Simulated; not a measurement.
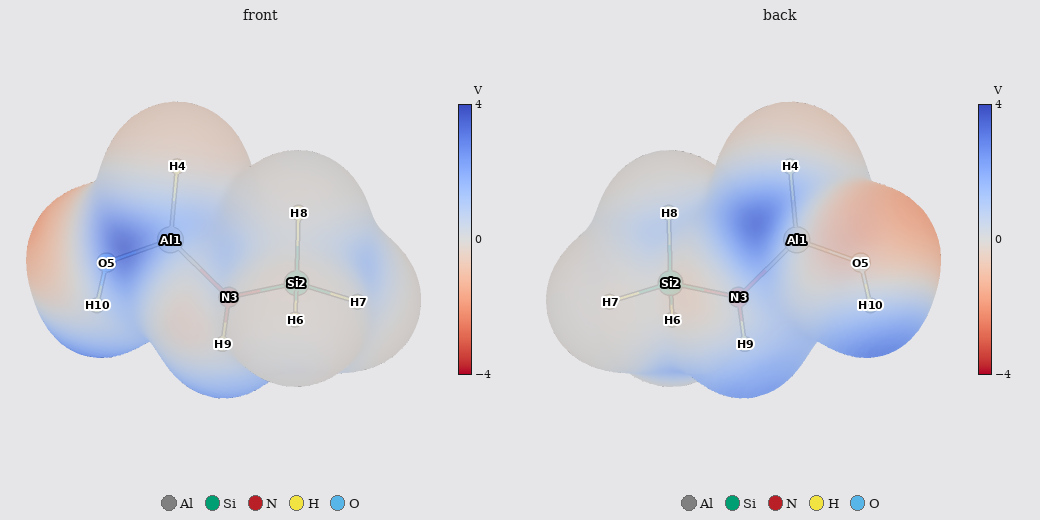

The picture shows: AlH$_{6}$NOSi. The electrostatic potential painted on the density surface at 0.002 e/bohr³, seen from the front and from behind; the colour scale runs from red (negative) to blue (positive).

The product side of a reaction path; geometry: PBE0-D4/def2-TZVP.

These are results of RKS PBE0-D4/def2-TZVPP, not measurements.

Input file:

```
crystal:
  periodic: [false, false, false]
  atoms:
    - {symbol: Al, position_ang: [-0.109051, 0.910955, 1.127512]}
    - {symbol: Si, position_ang: [0.768285, -1.079072, -1.155106]}
    - {symbol: N, position_ang: [-0.388466, -0.139844, -0.285281]}
    - {symbol: H, position_ang: [1.331264, 1.065848, 1.730780]}
    - {symbol: O, position_ang: [-1.374735, 1.766547, 1.856441]}
    - {symbol: H, position_ang: [0.449313, -2.534554, -1.129335]}
    - {symbol: H, position_ang: [0.860060, -0.678299, -2.587568]}
    - {symbol: H, position_ang: [2.088521, -0.863209, -0.508478]}
    - {symbol: H, position_ang: [-1.333944, -0.209272, -0.639200]}
    - {symbol: H, position_ang: [-2.291146, 1.761002, 1.590235]}
basis:
  gaussian: {orbitals: def2-TZVPP}
hamiltonian: {xc: pbe0, dispersion: d4}
output: {orbitals: {seedname: orbitals}}
```

Command:

```sh
dft run in.yaml --threads 4 --pin off --events-out ev --progress --plain --max-ram 9574MiB
```

Question: Describe the electrostatic potential map.

Answer: The most negative region (about −1.5 V) lies over O5, the most positive (about +2.9 V) over Al1. O5 is a likely acceptor of a hydrogen bond.

Cost: a run of the PBE0-D4/def2-TZVPP calculation behind this (10 atoms in its input) took 2.5 s on 4 threads of Arm Neoverse V2. The host was shared with other jobs. The program was a development build.
